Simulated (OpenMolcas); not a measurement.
**A workflow on C5H8O2 (ethyl acrylate)**

Aim: a single-point energy (singlet C5H8O2, HF/ANO-XS-MB), then a single-point energy (singlet C5H8O2, CASSCF(2,2)/ANO-XS-VDZP), then the energy (singlet C5H8O2, CASPT2(2,2)/ANO-XS-VDZP), then a single-point energy (doublet [C5H8O2]+, CASPT2(1,2)/ANO-XS-VDZP) of C5H8O2. 

The calculation is run with OpenMolcas 26.06.

## Step 1: The structure to begin with

The species is C5H8O2 (15 atoms), meant as a singlet with charge 0. As SMILES, `C=CC(=O)OCC`. Geometry: relaxed at GFN2-xTB. This is one conformer, not always the lowest.

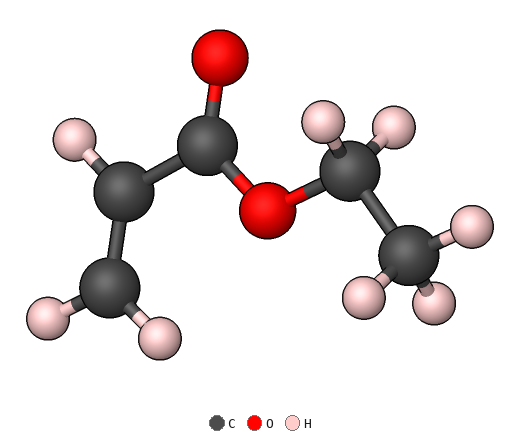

The structure, seen from a chosen angle (carbon dark grey, oxygen red, hydrogen pink).

## Step 2: A single-point energy at HF/ANO-XS-MB (DKH2) (run 1)

step1.input

```
&GATEWAY
  COORD
  15
  bohr
  C     -1.65821578     4.67986895    -1.00085565
  C     -1.90159360     2.83436242    -2.67432151
  C     -1.03889583     0.20887143    -2.24597729
  O     -1.27976033    -1.46659755    -3.77671215
  O      0.03849372    -0.12269992     0.01702643
  C      0.91695181    -2.61458727     0.55935893
  C      2.08055067    -2.61672266     3.17918075
  H     -0.79330703     4.35304082     0.81218539
  H     -2.31446097     6.56770535    -1.38806053
  H     -2.76442366     3.12228109    -4.50242367
  H     -0.68134075    -3.92713435     0.44161010
  H      2.29953213    -3.16411963    -0.88193518
  H      0.68294702    -2.05505826     4.57502695
  H      3.65342641    -1.29877097     3.25628157
  H      2.76009618    -4.50043946     3.62963476
  BASIS
  ANO-XS-MB
  GROUP
  NoSym

&SEWARD
  RELATIVISTIC
  R02E00

&SCF
  PRORBITALS
  0
```

The run is started by

```console
export MOLCAS_MEM=1860
pymolcas step1.input > step1.log
```

Standard output:

```text
--- Start Module: gateway ---
[...]
--- Stop Module: gateway /rc=_RC_ALL_IS_WELL_ ---
--- Start Module: seward ---
[...]
      Basis functions           43
--- Stop Module: seward /rc=_RC_ALL_IS_WELL_ ---
--- Start Module: scf ---
[...]
       Convergence after  12 Iterations
[...]
::    Total SCF energy                               -343.0485584392
[...]
      Total spin, S                                     0.0000000000
[...]
      Total electronic charge=   54.000000
      Total            charge=   -0.000000
[...]
      Dipole Moment (debye):
      Origin of the operator (angstrom)=   -0.1915    0.0189   -0.4249
                   X=  5.5590E-01               Y=  1.1490E+00               Z=  1.9482E+00           Total=  2.3291E+00
      Quadrupole Moment (debye*angstrom):
[...]
--- Stop Module: scf /rc=_RC_ALL_IS_WELL_ ---
[...]
```

Run time: 1.4 s. Hardware: 1 thread of AMD EPYC 9R45 (Zen 5), shared host; peak memory 0.38 GiB.

## Step 3: A single-point energy at CASSCF(2,2)/ANO-XS-VDZP (DKH2, RICD fitting) (run 2)

step2.inp

```
&GATEWAY
  Coord
  15
  bohr
  C     -1.65821578     4.67986895    -1.00085565
  C     -1.90159360     2.83436242    -2.67432151
  C     -1.03889583     0.20887143    -2.24597729
  O     -1.27976033    -1.46659755    -3.77671215
  O      0.03849372    -0.12269992     0.01702643
  C      0.91695181    -2.61458727     0.55935893
  C      2.08055067    -2.61672266     3.17918075
  H     -0.79330703     4.35304082     0.81218539
  H     -2.31446097     6.56770535    -1.38806053
  H     -2.76442366     3.12228109    -4.50242367
  H     -0.68134075    -3.92713435     0.44161010
  H      2.29953213    -3.16411963    -0.88193518
  H      0.68294702    -2.05505826     4.57502695
  H      3.65342641    -1.29877097     3.25628157
  H      2.76009618    -4.50043946     3.62963476
  Basis
  ANO-XS-MB
  Group
  NoSym

&SEWARD
  Relativistic
  R02E00

&RASSCF
  FileOrb
  $CurrDir/step1.ScfOrb
  Spin
  1
  Nactel
  2 0 0
  Inactive
  26
  Ras2
  2
  OrbListing
  Nothing
>>> COPY $Project.RunFile RUNFIL1
>>> COPY $Project.RasOrb INPORB

&GATEWAY
  Coord
  15
  bohr
  C     -1.65821578     4.67986895    -1.00085565
  C     -1.90159360     2.83436242    -2.67432151
  C     -1.03889583     0.20887143    -2.24597729
  O     -1.27976033    -1.46659755    -3.77671215
  O      0.03849372    -0.12269992     0.01702643
  C      0.91695181    -2.61458727     0.55935893
  C      2.08055067    -2.61672266     3.17918075
  H     -0.79330703     4.35304082     0.81218539
  H     -2.31446097     6.56770535    -1.38806053
  H     -2.76442366     3.12228109    -4.50242367
  H     -0.68134075    -3.92713435     0.44161010
  H      2.29953213    -3.16411963    -0.88193518
  H      0.68294702    -2.05505826     4.57502695
  H      3.65342641    -1.29877097     3.25628157
  H      2.76009618    -4.50043946     3.62963476
  Basis
  ANO-XS-VDZP
  Group
  NoSym
  RICD

&SEWARD
  Relativistic
  R02E00
>>> COPY $Project.RunFile RUNFIL2

&EXPBAS

&RASSCF
  FileOrb
  $Project.ExpOrb
  Spin
  1
  Nactel
  2 0 0
  Inactive
  26
  Ras2
  2
  OrbListing
  Nothing
  OrbAppear
  Compact
```

The run is started by

```console
export MOLCAS_MEM=1860
pymolcas step2.inp > step2.log
```

Standard output:

```text
--- Start Module: gateway ---
[...]
--- Stop Module: gateway /rc=_RC_ALL_IS_WELL_ ---
[...]
      Basis functions           43
[...]
      Number of active orbitals                  2
[...]
      Spin quantum number                      0.0
[...]
      Active orbitals                            2
[...]
      Number of CSFs                             3
[...]
      Number of root(s) required                 1
[...]
      Convergence after 11 iterations
[...]
      printout of CI-coefficients larger than  0.05 for root  1
      energy=    -343.076921
      conf/sym  11     Coeff  Weight
             1  20   0.97630 0.95315
             3  02  -0.21644 0.04685
      Natural orbitals and occupation numbers for root  1
      sym 1:   1.906308   0.093692
      ************************************************************************************************************************
      *                                                    Final results                                                     *
[...]
::    RASSCF root number  1 Total energy:   -343.07692136
[...]
      Basis functions          138
[...]
--- Start Module: expbas ---
[...]
--- Stop Module: expbas /rc=_RC_ALL_IS_WELL_ ---
--- Start Module: rasscf ---
[...]
      Convergence after 11 iterations
[...]
      Natural orbitals and occupation numbers for root  1
      sym 1:   1.916099   0.083901
      ************************************************************************************************************************
      *                                                    Final results                                                     *
[...]
::    RASSCF root number  1 Total energy:   -343.93103460
[...]
      Total electronic charge=   54.000000
      Total            charge=   -0.000000
[...]
      Dipole Moment (debye):
      Origin of the operator (angstrom)=   -0.1915    0.0189   -0.4249
                   X=  5.5348E-01               Y=  1.2680E+00               Z=  2.0085E+00           Total=  2.4389E+00
      Quadrupole Moment (debye*angstrom):
[...]
--- Stop Module: rasscf /rc=_RC_ALL_IS_WELL_ ---
[...]
```

Run time: 7.8 s. Hardware: 1 thread of AMD EPYC 9R45 (Zen 5), shared host; peak memory 0.38 GiB.

## Step 4: A single-point energy at CASPT2(2,2)/ANO-XS-VDZP (DKH2, RICD fitting, ipea shift 0.25 Eh, pt2 variant SS) (run 3)

step3.input

```
* C5H8O2 CASPT2

&GATEWAY
 COORD
 15
 bohr
 C     -1.65821578     4.67986895    -1.00085565
 C     -1.90159360     2.83436242    -2.67432151
 C     -1.03889583     0.20887143    -2.24597729
 O     -1.27976033    -1.46659755    -3.77671215
 O      0.03849372    -0.12269992     0.01702643
 C      0.91695181    -2.61458727     0.55935893
 C      2.08055067    -2.61672266     3.17918075
 H     -0.79330703     4.35304082     0.81218539
 H     -2.31446097     6.56770535    -1.38806053
 H     -2.76442366     3.12228109    -4.50242367
 H     -0.68134075    -3.92713435     0.44161010
 H      2.29953213    -3.16411963    -0.88193518
 H      0.68294702    -2.05505826     4.57502695
 H      3.65342641    -1.29877097     3.25628157
 H      2.76009618    -4.50043946     3.62963476
 BASIS=ANO-XS-VDZP
 GROUP=NoSym
 RICD

&SEWARD
 RELATIVISTIC=R02E00

&RASSCF
 FILEORB=$CurrDir/step2.RasOrb
 SPIN=1
 NACTEL=2 0 0
 INACTIVE=26
 RAS2=2
 ORBLISTING=Nothing
 ORBAPPEAR=Compact

&CASPT2
 IMAGINARY=0.2
```

The run is started by

```console
export MOLCAS_MEM=1860
pymolcas step3.input > step3.log
```

Standard output:

```text
--- Start Module: gateway ---
[...]
--- Stop Module: gateway /rc=_RC_ALL_IS_WELL_ ---
[...]
      Basis functions          138
[...]
--- Start Module: rasscf ---
[...]
      Number of active orbitals                  2
[...]
      Spin quantum number                      0.0
[...]
      Active orbitals                            2
[...]
      Number of CSFs                             3
[...]
      Number of root(s) required                 1
[...]
      Convergence after  4 iterations
[...]
      printout of CI-coefficients larger than  0.05 for root  1
      energy=    -343.931035
      conf/sym  11     Coeff  Weight
             1  20   0.97880 0.95805
             3  02  -0.20482 0.04195
      Natural orbitals and occupation numbers for root  1
      sym 1:   1.916100   0.083900
      ************************************************************************************************************************
      *                                                    Final results                                                     *
[...]
::    RASSCF root number  1 Total energy:   -343.93103460
[...]
      Total electronic charge=   54.000000
      Total            charge=   -0.000000
[...]
      Dipole Moment (debye):
      Origin of the operator (angstrom)=   -0.1915    0.0189   -0.4249
                   X=  5.5346E-01               Y=  1.2681E+00               Z=  2.0085E+00           Total=  2.4389E+00
      Quadrupole Moment (debye*angstrom):
[...]
--- Stop Module: rasscf /rc=_RC_ALL_IS_WELL_ ---
[...]
--- Start Module: caspt2 ---
[...]
      E2 (Variational):          -0.9975834982
      Total energy:            -344.9286180968
[...]
      Reference weight:           0.76606
[...]
::    CASPT2 Root  1     Total energy:   -344.92861810
[...]
--- Stop Module: caspt2 /rc=_RC_ALL_IS_WELL_ ---
[...]
```

Run time: 6.6 s. Hardware: 1 thread of AMD EPYC 9R45 (Zen 5), shared host; peak memory 0.16 GiB.

## Step 5: The doublet cation: the energy at CASPT2(1,2)/ANO-XS-VDZP (DKH2, RICD fitting, ipea shift 0.25 Eh, pt2 variant SS) (run 4)

step4.inp

```
* C5H8O2 CASPT2
>>> EXPORT MOLCAS_PRINT=2

&GATEWAY
  Coord
  15
  angstrom
  C       -0.877490       2.476480      -0.529630
  C       -1.006280       1.499880      -1.415190
  C       -0.549760       0.110530      -1.188520
  O       -0.677220      -0.776090      -1.998550
  O        0.020370      -0.064930       0.009010
  C        0.485230      -1.383580       0.296000
  C        1.100980      -1.384710       1.682350
  H       -0.419800       2.303530       0.429790
  H       -1.224760       3.475480      -0.734530
  H       -1.462870       1.652240      -2.382580
  H       -0.360550      -2.078150       0.233690
  H        1.216860      -1.674380      -0.466700
  H        0.361400      -1.087490       2.421000
  H        1.933310      -0.687280       1.723150
  H        1.460580      -2.381530       1.920720
  Basis=ANO-XS-VDZP
  Group=NoSym
  RICD

&SEWARD
  Relativistic=R02E00

&RASSCF
  FileOrb=$CurrDir/step2.RasOrb
  Spin=2
  Nactel=1 0 0
  Inactive=26
  Ras2=2
  OrbListing=Nothing
  OrbAppear=Compact

&CASPT2
  Imaginary=0.2
```

The run is started by

```console
export MOLCAS_MEM=1860
pymolcas step4.inp > step4.log
```

Standard output:

```text
--- Start Module: gateway ---
[...]
--- Stop Module: gateway /rc=_RC_ALL_IS_WELL_ ---
[...]
      Basis functions          138
[...]
--- Start Module: rasscf ---
[...]
      Number of active orbitals                  2
[...]
      Spin quantum number                      0.5
[...]
      Active orbitals                            2
[...]
      Number of CSFs                             2
[...]
      Number of root(s) required                 1
[...]
 ###    WARNING: Large orbital rotation.                                     ###
 ###############################################################################
      Molecular orbital  28 of symmetry 1 MO space 2  weight is    0.152623
[...]
      Convergence after 13 iterations
[...]
      printout of CI-coefficients larger than  0.05 for root  1
      energy=    -343.560057
      conf/sym  11     Coeff  Weight
             1  u0   1.00000 1.00000
      Natural orbitals and occupation numbers for root  1
      sym 1:   1.000000   0.000000
      ************************************************************************************************************************
      *                                                    Final results                                                     *
[...]
::    RASSCF root number  1 Total energy:   -343.56005742
[...]
      Total electronic charge=   53.000000
      Total            charge=    1.000000
[...]
      Dipole Moment (debye):
      Origin of the operator (angstrom)=   -0.1915    0.0189   -0.4249
                   X= -2.2536E+00               Y=  8.2762E+00               Z= -2.4774E-01           Total=  8.5811E+00
      Center of Charge (angstrom)
[...]
--- Stop Module: rasscf /rc=_RC_ALL_IS_WELL_ ---
[...]
--- Start Module: caspt2 ---
[...]
      E2 (Variational):          -0.9834272585
      Total energy:            -344.5434846792
[...]
      Reference weight:           0.76658
[...]
::    CASPT2 Root  1     Total energy:   -344.54348468
[...]
--- Stop Module: caspt2 /rc=_RC_ALL_IS_WELL_ ---
[...]
```

It took 9 s on 1 thread of AMD EPYC 9R45 (Zen 5), shared host; peak memory 0.17 GiB.

## Step 6: Overview of the runs

```csv
run,level,integral approximation,active rule,partner,energy (Eh),dipole moment (D) of the reference,wall time
1,HF/ANO-XS-MB (DKH2),none,–,base,-343.048558,2.33,1.4 s
2,"CASSCF(2,2)/ANO-XS-VDZP (DKH2, RICD fitting)",RICD,frontier window,base,-343.931035,2.44,7.8 s
3,"CASPT2(2,2)/ANO-XS-VDZP (DKH2, RICD fitting, ipea shift 0.25 Eh, pt2 variant SS)",RICD,frontier window,base,-344.928618,2.44,6.6 s
4,"CASPT2(1,2)/ANO-XS-VDZP (DKH2, RICD fitting, ipea shift 0.25 Eh, pt2 variant SS)",RICD,frontier window,cation,–,–,9 s
```

## Step 7: Summary of results

```
                                                      quantity          value
                  run 3, CASPT2(2,2)/ANO-XS-VDZP: total energy  -344.92862 Eh
run 3, CASPT2(2,2)/ANO-XS-VDZP: dipole moment (CASSCF density)         2.44 D
```

What this shows: In run 1 the basis is minimal, so the values are rough. All runs together took 25 s, the longest 9 s. 1 of the 4 runs ended normally but are set aside, since settings or state are in doubt.
